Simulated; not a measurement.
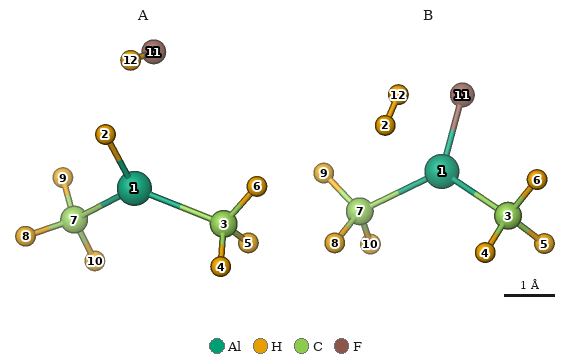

Two geometries of C₂H₈AlF, drawn at one scale. One is the start of a relaxation, the other its converged end. Style: ball-and-stick. Shown at a tilt.

All numbers below come from an electronic-structure code, RKS PBE-D4/def2-SVP. (no spin polarisation; force threshold 0.03 eV/Å; at most 50 steps)

### Which of the two is the end point?

Structure B is the relaxed one. The run was meant to prepare an end point of a later path (reaction) calculation, from a guessed geometry; whether the relaxed structure still is that end point isn't judged here. The largest move after the best rigid fit is that of F11, 1.15 Å. Largest moves by element: F 1.15 Å, H 1.05 Å, Al 0.96 Å, C 0.18 Å. Near-neighbour distances that change, for instance: F11–H12 0.938 → 2.452 Å, Al1–F11 2.879 → 1.697 Å, H2–H12 1.856 → 0.773 Å, Al1–H2 1.581 → 2.384 Å. New bonds form, among them: Al1–F11 (2.88 → 1.70 Å), H2–H12 (1.86 → 0.77 Å). Bonds break, among them: Al1–H2 (1.58 → 2.38 Å), F11–H12 (0.94 → 2.45 Å). Bond angles that change, for instance: Al1–C7–H10 113.8° → 110.8°, Al1–C7–H9 109.2° → 112.0°, Al1–C3–H4 110.4° → 112.4°. Among other motions, groups turn about Al1–C7 by about 80°, Al1–C3 by about 55°. The energy falls by 37.4 kcal/mol in 21 accepted moves (24 points after the start). Largest force component: 0.65 eV/Å at the start, 0.02 eV/Å at the end. The line search rejected the trial steps at points 15, 21, 23 of the run, counted from 0. The forces were under the threshold at step 17 (counted from 0), but the run went on from there.

Run time: the PBE-D4/def2-SVP relaxation behind this (12 atoms in its input) needed 46 s of wall time on 2 threads of Intel Xeon Platinum 8259CL (Skylake/Cascade Lake), with a peak memory of 0.15 GiB. The command was `dft run input.yaml --threads 2 --pin off --max-ram 3072MiB --backend cpu --events-out ev --progress --plain --runs-dir out`. The host was shared, so the time is rough. The program was a development build.
